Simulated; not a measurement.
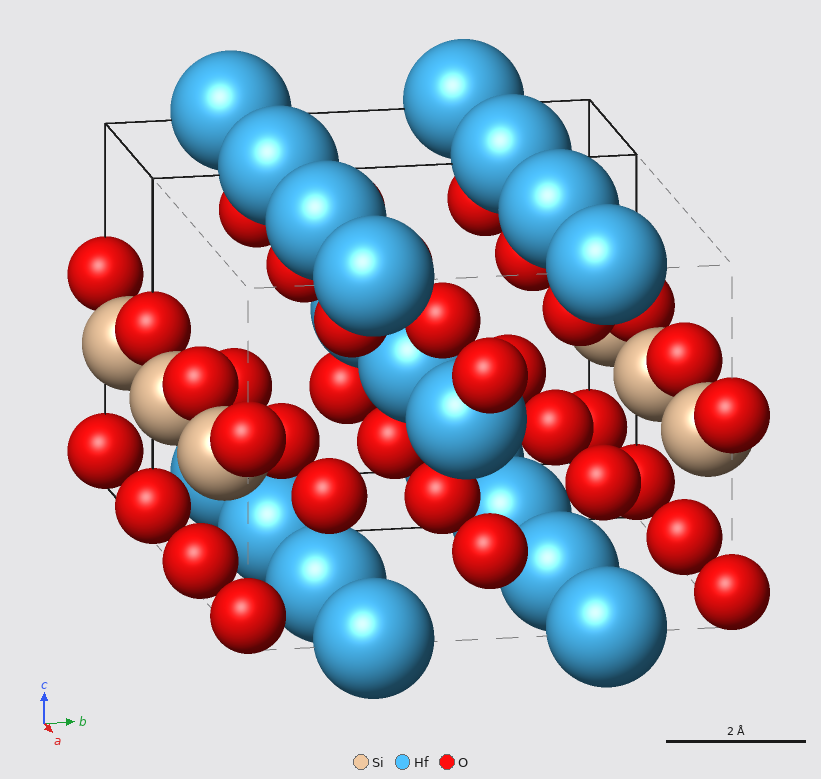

Spheres-only representation of a periodic structure, projected slightly off an axis. The structure is repeated 3×1×1 times; solid lines mark one conventional unit cell.

Hf$_{3}$SiO$_{8}$, space group Pmm2 (No. 25), a = 3.39 Å, b = 7.13 Å, c = 5.38 Å, α = 90.00°, β = 90.00°, γ = 90.00°.

All computed values are from difference of finished runs, DFT, PBE0, plane waves, PAW. Settings: plane waves up to 420 eV.

Q: Does it come out as a metal, or with a gap?

A: An insulator at this level, with a gap of 5.34 eV.

It goes back to a structure type filled with these elements by a generator (whether the compound takes this form wasn't checked). Earlier steps of the study may have refined or changed the cell and positions. An electronic-structure calculation with the program was run on it.
